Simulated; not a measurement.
Strength of the O–C bond: C3H7BO2 → BH(CH3)O + C2H3O

Species: C3H7BO2 `CBOC(C)=O`, singlet; BH(CH3)O, doublet; C2H3O (acetyl radical) `C[C]=O`, doublet. 

Shapes, held fixed at every level: PBE0-D4/def2-TZVP. Flexible molecules stand in one conformer, not always the lowest. Programs: an electronic-structure code. The zero-point and thermal change to 298 K, harmonic and unscaled (PBE0-D4/def2-TZVP), is -17.5 kJ/mol.

```tsv
level	kind	ΔH(298 K) (kJ/mol)	less CCSD(T)/CBS estimate	core time (sum over the molecules)
SPW92/def2-TZVPP	LDA	+405.8	+32.5	13 s
r2SCAN0-D4/def2-TZVPP	global hybrid	+344.6	-28.7	50 s
wB97M-V/def2-TZVPP	range-separated hybrid	+365.3	-8.0	1.9 min
wB97X-V/def2-TZVPP	range-separated hybrid	+362.7	-10.6	83 s
CCSD/def2-SVP	coupled cluster or CI	+352.5	-20.8	–
CCSD/def2-TZVPP	coupled cluster or CI	+356.8	-16.5	–
CCSD(T)/CBS estimate	coupled cluster or CI	+373.3	0.0	45 min
```

The highest level, CCSD(T)/CBS estimate, gives ΔH(298 K) = +373.3 kJ/mol; the levels span +344.6 to +405.8. The column of differences is taken from that level and isn't an error. No measured value is set beside it here. Open shells run unrestricted unless RO is named. The CBS estimate extrapolates MP2 from def2-TZVPP and def2-QZVPP and adds CCSD(T) − MP2 in the triple-zeta set, cores frozen. Core time is wall time times threads, on shared x86 and Arm servers, and rough.

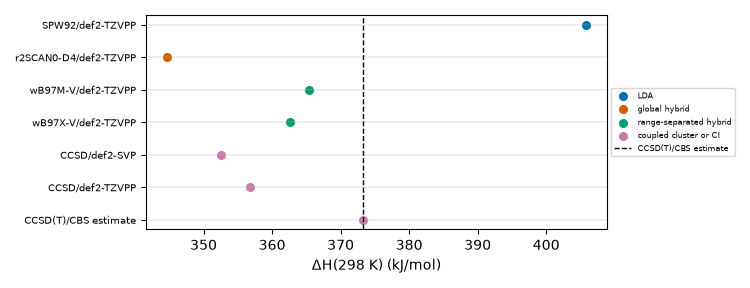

The values of the table, level by level.

Run times: 21 of the runs behind this (inputs of 6 to 13 atoms) took 0.76 s to 2.8 min of wall time each (median 5.5 s), on 2 to 4 threads of Intel Xeon 6975P-C (where recorded). Among them: r2SCAN0-D4/def2-TZVPP single point (3 runs), 2.5 to 4.8 s each; PBE0-D4/def2-TZVP vibrational analysis (3 runs), 39 s to 1.9 min each. This isn't a like-for-like benchmark. Some hosts were shared with other jobs. The program was a development build.
